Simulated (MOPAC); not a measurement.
# AlH (SMILES [AlH]) at PM7

What is the adiabatic ionisation energy of AlH at PM7? 

The calculation is run with MOPAC 23.2.5.

2 further runs of the same task are left out: 2 set aside as unsound or not needed.

## (1) The structure to begin with

AlH: 2 atoms, total charge 0, spin state singlet. SMILES: `[AlH]`. All atoms were displaced at random from a relaxed shape. The run starts from this shape.

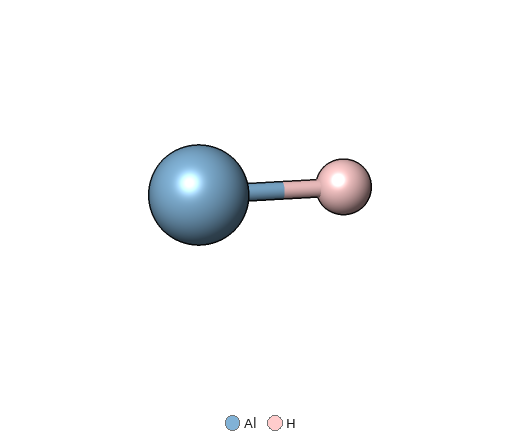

Viewed from a chosen angle; aluminium light blue, hydrogen pink.

## (2) A geometry optimisation at PM7

alh.mop reads:

```
PM7 SINGLET GNORM=0.05 CYCLES=300 BONDS EF GRADIENTS DISP AUX(PRECISION=9) THREADS=1

[AlH]
Al     0.006442    -0.016808     0.006255
H      0.003970     0.002164     1.618169
```

Launch:

```
$ mopac alh.mop
```

alh.out:

```text
MOPAC v23.2.5
PM7 CALCULATION RESULTS
[...]
 *  GNORM      - EXIT WHEN GRADIENT NORM DROPS BELOW 0.050
[...]
           Empirical Formula: H Al  =     2 atoms
      MOLECULAR POINT GROUP   :   C*v
[...]
 CYCLE:     1 TIME:   0.008 TIME LEFT:  2.00D  GRAD.:     5.767 HEAT:  44.94110
[...]
 CYCLE:     3 TIME:   0.000 TIME LEFT:  2.00D  GRAD.:     0.030 HEAT:  44.92410
[...]
     SCF FIELD WAS ACHIEVED
[...]
                              SUM =         44.92410 KCAL/MOL = FINAL HEAT OF FORMATION
          TOTAL ENERGY            =        -76.95060 EV
          ELECTRONIC ENERGY       =       -102.23456 EV
          CORE-CORE REPULSION     =         25.28395 EV
          COSMO AREA              =         74.14 SQUARE ANGSTROMS
          COSMO VOLUME            =         59.62 CUBIC ANGSTROMS
          GRADIENT NORM           =          0.02958          =       0.02092 PER ATOM
          IONIZATION POTENTIAL    =         11.329150 EV
          HOMO LUMO ENERGIES (EV) =        -11.329 -1.030
          NO. OF FILLED LEVELS    =          2
          MOLECULAR WEIGHT        =         27.9894         POINT GROUP:  C*v
[...]
                             CARTESIAN COORDINATES
   1   Al        0.006445395    -0.016845705     0.002058742
   2    H        0.003966605     0.002201705     1.622365258
           Empirical Formula: H Al  =     2 atoms
      MOLECULAR POINT GROUP   :   C*v
[...]
              NET ATOMIC CHARGES AND DIPOLE CONTRIBUTIONS
  ATOM NO.   TYPE          CHARGE      No. of ELECS.   s-Pop       p-Pop       d-Pop
    1         Al           0.165802        2.8342     1.95113     0.73692     0.14615
    2          H          -0.165802        1.1658     1.16580
 DIPOLE           X         Y         Z       TOTAL
 POINT-CHG.     0.002    -0.015    -1.290     1.290
 HYBRID        -0.000     0.002     0.129     0.129
 SUM            0.002    -0.014    -1.162     1.162
[...]
 * JOB ENDED NORMALLY *
[...]
```

Wall time 0.04 s (1 thread of AMD EPYC 9R45 (Zen 5), shared host).

The path in brief:

```tsv
step	energy from the first frame kept (eV)	largest force (eV/Å)
0	0.0000	0.1768
1	-0.0007	0.0379
2	-0.0007	0.0009
```

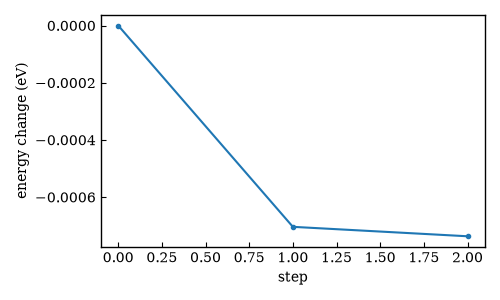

Energy along the run.

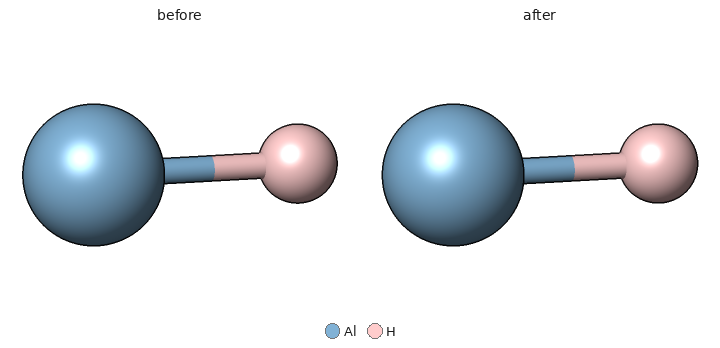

Before and after, at one scale.

After the run. Bond lengths: Al1–H2 1.620 Å.

## (3) The doublet cation: a geometry optimisation at PM7

input.mop reads:

```
CYCLES=300 CHARGE=1 DOUBLET DISP GNORM=0.05 PM7 AUX(PRECISION=6) THREADS=1
AlH

Al 0.006445 1 -0.016846 1 0.002059 1
H 0.003967 1 0.002202 1 1.622365 1
```

Launch:

```
$ mopac input.mop
```

input.out:

```text
MOPAC v23.2.5
PM7 CALCULATION RESULTS
[...]
 *  GNORM      - EXIT WHEN GRADIENT NORM DROPS BELOW 0.050
[...]
           Empirical Formula: H Al  =     2 atoms
      MOLECULAR POINT GROUP   :   C*v
[...]
 CYCLE:     1 TIME:   0.008 TIME LEFT:  2.00D  GRAD.:    86.659 HEAT:  294.1443
[...]
 CYCLE:     5 TIME:   0.000 TIME LEFT:  2.00D  GRAD.:     0.006 HEAT:  283.4228
[...]
     SCF FIELD WAS ACHIEVED
[...]
                              SUM =        283.42283 KCAL/MOL = FINAL HEAT OF FORMATION
          TOTAL ENERGY            =        -66.60832 EV
          ELECTRONIC ENERGY       =        -87.19217 EV
          CORE-CORE REPULSION     =         20.58385 EV
          COSMO AREA              =         76.19 SQUARE ANGSTROMS
          COSMO VOLUME            =         61.38 CUBIC ANGSTROMS
          GRADIENT NORM           =          0.00553          =       0.00391 PER ATOM
          IONIZATION POTENTIAL    =         19.142978 EV
          ALPHA SOMO LUMO (EV)    =        -19.143 -7.169
          BETA  SOMO LUMO (EV)    =        -20.729 -8.988
          NO. OF ALPHA ELECTRONS  =          2
          NO. OF BETA  ELECTRONS  =          1
          MOLECULAR WEIGHT        =         27.9894         POINT GROUP:  C*v
[...]
                             CARTESIAN COORDINATES
   1   Al        0.006536957    -0.018042121    -0.173149322
   2    H        0.003875043     0.003398121     1.797573322
           Empirical Formula: H Al  =     2 atoms
      MOLECULAR POINT GROUP   :   C*v
[...]
              NET ATOMIC CHARGES AND DIPOLE CONTRIBUTIONS
  ATOM NO.   TYPE          CHARGE      No. of ELECS.   s-Pop       p-Pop       d-Pop
    1         Al           0.738601        2.2614     1.98951     0.20321     0.06868
    2          H           0.261399        0.7386     0.73860
 DIPOLE           X         Y         Z       TOTAL
 POINT-CHG.    -0.003     0.023     2.133     2.134
 HYBRID         0.001    -0.010    -0.907     0.907
 SUM           -0.002     0.013     1.227     1.227
[...]
                    (S**2)  =    0.754568
[...]
 * JOB ENDED NORMALLY *
[...]
```

Wall time 0.04 s (1 thread of AMD EPYC 9R45 (Zen 5), shared host).

The path in brief:

```tsv
step	energy from the first frame kept (eV)	largest force (eV/Å)
0	0.0000	2.6572
1	-0.4512	0.4121
2	-0.4642	0.0854
3	-0.4649	0.0114
4	-0.4649	0.0002
```

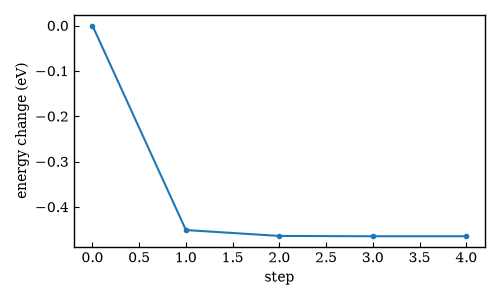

Energy along the run.

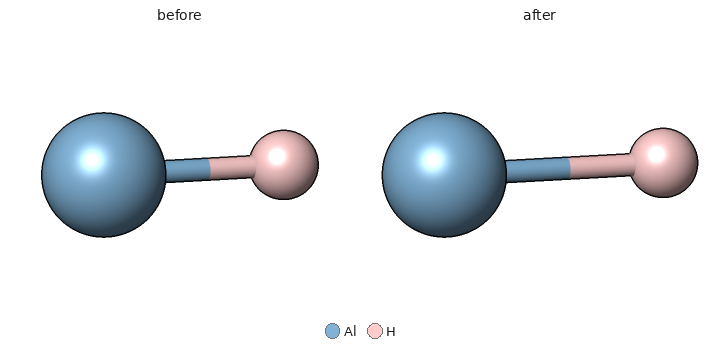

Before and after, at one scale.

After the run. Bond lengths: Al1–H2 1.971 Å.

## (4) Summary of results

At PM7:

```
                                                               quantity           value
                                    run 1, PM7: total energy at the end     -2.82788 Eh
                                              run 1, PM7: dipole moment          1.16 D
                                                run 1, PM7: HOMO energy       -11.33 eV
                                                run 1, PM7: LUMO energy        -1.03 eV
                                              run 1, PM7: HOMO–LUMO gap        10.30 eV
                                                run 1, PM7: bond length         1.620 Å
                                          run 1, PM7: heat of formation   44.9 kcal/mol
                                doublet cation: total energy at the end     -2.44781 Eh
                             doublet cation: HOMO energy (over α and β)       -19.14 eV
                             doublet cation: LUMO energy (over α and β)        -8.99 eV
                                            doublet cation: bond length         1.971 Å
                                      doublet cation: heat of formation  283.4 kcal/mol
                                                   doublet cation: ⟨S²⟩           0.755
adiabatic ionisation energy (to the doublet cation, no zero-point term)       10.342 eV
```

What this shows: The adiabatic ionisation energy (to the doublet cation, no zero-point term) is 10.34 eV (238 kcal/mol). The optimisation (run 1, PM7) took 2 steps and changed the energy by -0.001 eV. The optimisation (doublet cation) took 4 steps and changed the energy by -0.465 eV.
